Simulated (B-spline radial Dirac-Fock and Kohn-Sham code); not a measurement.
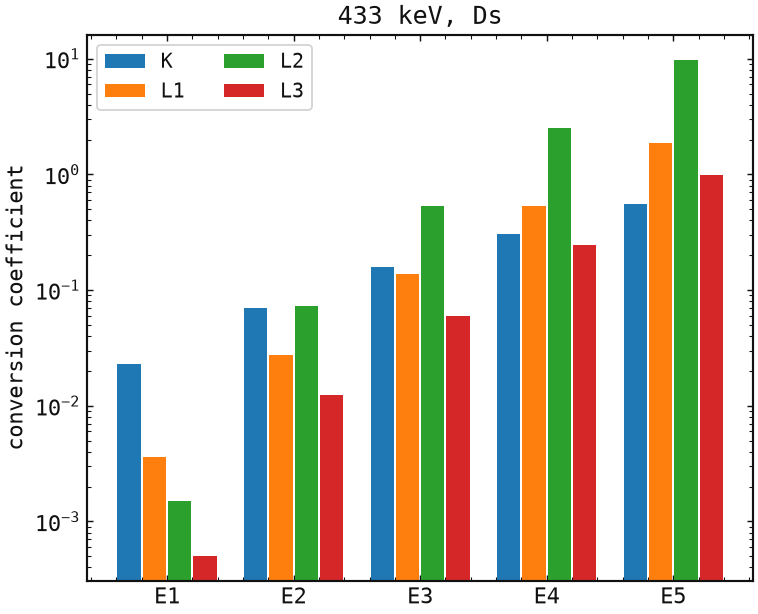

Internal conversion coefficients by shell for electric multipoles at a transition energy of 433 keV (K and L shells). System: darmstadtium (Z = 110). The calculation used a Dirac–Hartree–Slater potential of the neutral atom, no hole, surface-current nucleus (a radial B-spline solver).

Question: Which of the shells shown converts most for E4?

Answer: L2, with α = 2.50 out of 3.59 for those shown.

Question: How does the sum of the shells shown change with multipole order?

Answer: From 0.0285 for E1 to 13.2 for E5.

Question: What are the L1 : L2 : L3 ratios for E4?

Answer: 2.19 : 10.2 : 1.
